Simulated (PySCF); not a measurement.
Run report: C21H22F2, excited-state calculation

C21H22F2, computed with TDDFT PBE0/6-31G*, vertical, gas phase, core orbitals frozen in the response, virtual orbitals cut by energy (PySCF 2.14.0).

The geometry comes from this level: GFN2-xTB.

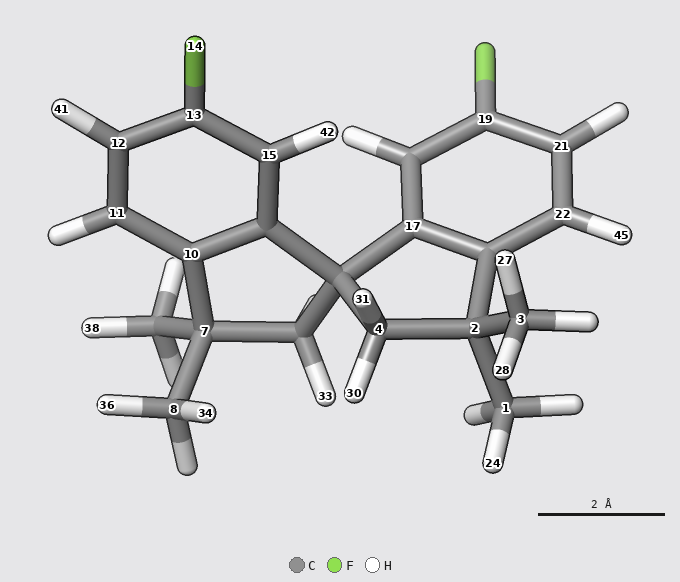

The input geometry (stick view, seen on its broad side; atoms are numbered from 1 in the order of the input). Bond lengths as drawn: C–C 1.38 to 1.55 Å, C–F 1.35 Å and C–H 1.08 to 1.09 Å.

## Input file
```
{"job": {"kind": "uv", "basis": "6-31G*", "grid": 1, "kgrid": 0, "vcut": 1.5, "nstates": 6, "ntriplets": 2, "tda": false, "delta": [], "pop": true, "xc": "PBE0"}, "charge": 0, "multiplicity": 1}
C     -2.513347    -0.269845    -2.313962
C     -2.235147     0.553676    -1.051767
C     -3.190014     1.745939    -0.997449
C     -0.758423     1.009708    -0.992999
C      0.005599    -0.000809    -0.103369
C      0.860328    -1.024177    -0.889448
C      2.335182    -0.568000    -0.796121
C      2.748234     0.236117    -2.033577
C      3.277366    -1.758628    -0.620318
C      2.324926     0.339502     0.408828
C      3.401763     0.855354     1.104732
C      3.172280     1.683715     2.192440
C      1.869822     1.983213     2.550043
F      1.658324     2.788488     3.615179
C      0.775485     1.489114     1.860914
C      1.025190     0.661725     0.783270
C     -1.104065    -0.649578     0.679222
C     -0.972916    -1.459281     1.790640
C     -2.135674    -1.942827     2.365423
F     -2.040479    -2.729780     3.460339
C     -3.391499    -1.650395     1.864545
C     -3.501534    -0.839578     0.745649
C     -2.355463    -0.334494     0.161649
H     -2.371519     0.339845    -3.203960
H     -3.537687    -0.635206    -2.306497
H     -1.847853    -1.127918    -2.363874
H     -3.083499     2.280292    -0.056077
H     -2.980110     2.432878    -1.814785
H     -4.221698     1.415107    -1.087520
H     -0.323943     1.078828    -1.988861
H     -0.702505     1.997720    -0.532048
H      0.754028    -2.004525    -0.421531
H      0.535342    -1.109651    -1.924878
H      2.092884     1.092975    -2.167917
H      2.701744    -0.387126    -2.924220
H      3.766349     0.601751    -1.921655
H      3.155313    -2.458657    -1.444312
H      4.313039    -1.428455    -0.604578
H      3.069570    -2.277704     0.312682
H      4.414395     0.616572     0.817308
H      3.988150     2.093199     2.767185
H     -0.227219     1.738474     2.171869
H     -0.009694    -1.702108     2.211827
H     -4.264502    -2.051647     2.354193
H     -4.476911    -0.605758     0.347377
```

The first line tells a small driver script what to run in PySCF; the rest is the geometry in Å.

Launched with:
```bash
OMP_NUM_THREADS=1 python <driver script> task.json out
```

## Log
```
start: PBE on a coarse grid of 35925 points
cycle   1  E = -1011.8139777117  dE =  3.268e+00  |g| = 1.100e+00  |ddm| = 6.985e+00
cycle   2  E = -1011.4314727596  dE =  3.825e-01  |g| = 1.659e+00  |ddm| = 3.301e+00
cycle   3  E = -1012.0631271344  dE = -6.317e-01  |g| = 4.287e-01  |ddm| = 2.371e+00
cycle   4  E = -1012.1150402657  dE = -5.191e-02  |g| = 9.816e-02  |ddm| = 6.207e-01
cycle   5  E = -1012.1169188129  dE = -1.879e-03  |g| = 5.153e-02  |ddm| = 1.570e-01
cycle   6  E = -1012.1175403320  dE = -6.215e-04  |g| = 1.731e-02  |ddm| = 8.672e-02
cycle   7  E = -1012.1176092903  dE = -6.896e-05  |g| = 7.916e-03  |ddm| = 2.916e-02
final grid: 154879 points
cycle   8  E = -1012.0259360274  dE = -9.769e-03  |g| = 7.287e-02  |ddm| = 1.004e+00
cycle   9  E = -1012.0250243518  dE =  9.117e-04  |g| = 1.022e-01  |ddm| = 1.920e-01
cycle  10  E = -1012.0270985134  dE = -2.074e-03  |g| = 1.301e-02  |ddm| = 1.171e-01
cycle  11  E = -1012.0271298343  dE = -3.132e-05  |g| = 5.245e-03  |ddm| = 1.979e-02
cycle  12  E = -1012.0271383606  dE = -8.526e-06  |g| = 1.652e-03  |ddm| = 7.590e-03
cycle  13  E = -1012.0271379498  dE =  4.108e-07  |g| = 4.014e-04  |ddm| = 2.796e-03
cycle  14  E = -1012.0271395282  dE = -1.578e-06  |g| = 1.994e-04  |ddm| = 7.115e-04
cycle  15  E = -1012.0271372183  dE =  2.310e-06  |g| = 3.027e-05  |ddm| = 2.659e-04
converged SCF energy = -1012.0271372183

Static polarisability (au): isotropic 202.478, principal 162.419 198.102 246.914

Singlet excitations
state   eV       nm        f      main configurations
  1   5.2542    236.0   0.09243   H->L 0.68, H-2->L+2 0.14, H-1->L+1 0.13
  2   5.3385    232.2   0.01668   H-1->L 0.50, H->L+1 0.27, H-2->L+3 0.11
  3   5.6457    219.6   0.00117   H->L+1 0.61, H-1->L 0.38
  4   5.6581    219.1   0.00094   H-1->L+1 0.66, H->L 0.23
  5   5.9202    209.4   0.03118   H-2->L 0.57, H->L+2 0.34
  6   6.0899    203.6   0.00939   H-1->L+2 0.61, H-2->L+1 0.37

Triplet excitations (Tamm-Dancoff, eV): 4.1202 4.1425
```

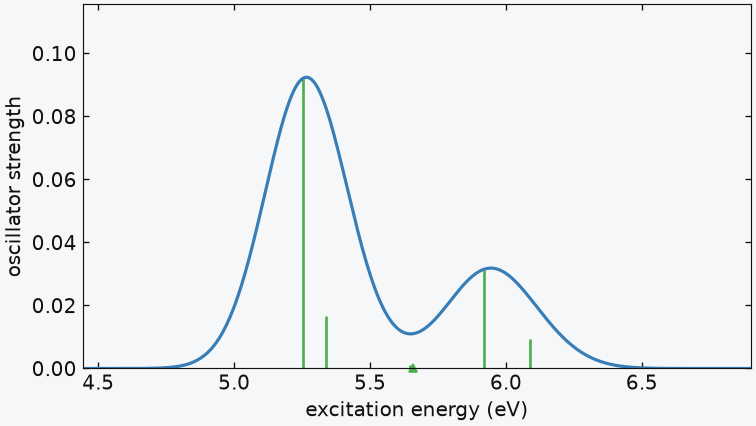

Computed excitations as sticks (degenerate states added up, dark ones marked on the axis), with a Gaussian envelope of 0.35 eV full width at half maximum, scaled to the tallest. Of the 6 states the lowest lies at 5.25 eV (f = 0.092); the strongest line is at 5.25 eV, or 236 nm (f = 0.092).

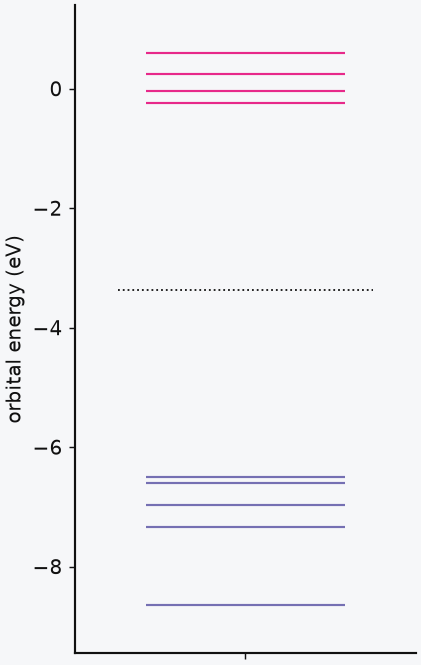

Orbital energies near the frontier; the dotted line parts filled from empty levels, and levels within 0.02 eV of each other stand side by side. Highest filled −6.50 eV, lowest empty −0.24 eV, 6.26 eV apart.

## Key numbers

| quantity | value |
| --- | --- |
| outcome | converged |
| total energy | −1012.027137 hartree |
| HOMO | −6.50 eV |
| LUMO | −0.24 eV |
| dipole moment | 2.83 D |
| mean polarisability | 202.48 a.u. |
| lowest singlet excitation | 5.25 eV |
| hardware | 1 CPU thread, shared host |
| wall time | 1.8 min |
| peak memory | 0.72 GiB |

Hardware: one thread of Arm Neoverse V2. The machine was shared with other jobs.
